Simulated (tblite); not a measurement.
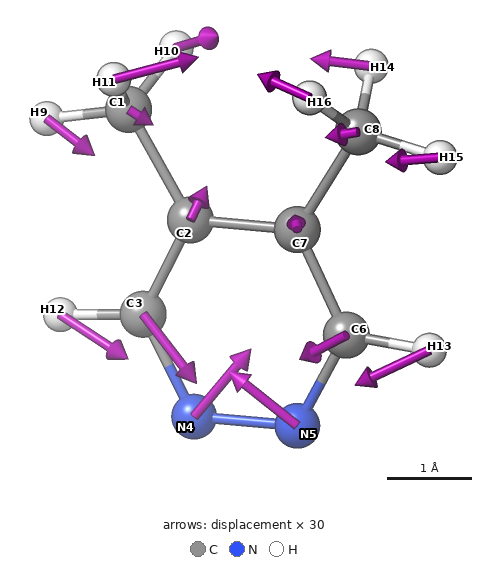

A relaxation of C₆H₈N₂. The starting structure is drawn; purple arrows show the displacements, magnified 30 times. The two geometries are superimposed by the best rigid fit.

A ball-and-stick model, seen from a free direction.

All numbers below come from GFN2-xTB geometry optimisation, gas phase in tblite 0.8.0. 

Q: What did the optimiser do to the structure, and how much energy did it gain?

A: The largest moves after the best rigid fit, 0.037 Å, are those of N4 and H12. By element the largest moves are H 0.037 Å, N 0.036 Å, C 0.036 Å. Near-neighbour distances that change, for instance: N4–N5 1.348 → 1.299 Å, C3–N4 1.365 → 1.317 Å, N5–C6 1.344 → 1.317 Å, C2–C3 1.373 → 1.397 Å. Bond angles that change, for instance: H10–C1–H11 110.6° → 107.7°, C2–C3–H12 123.0° → 120.9°. Over 20 geometry steps the energy falls by 0.178 eV.
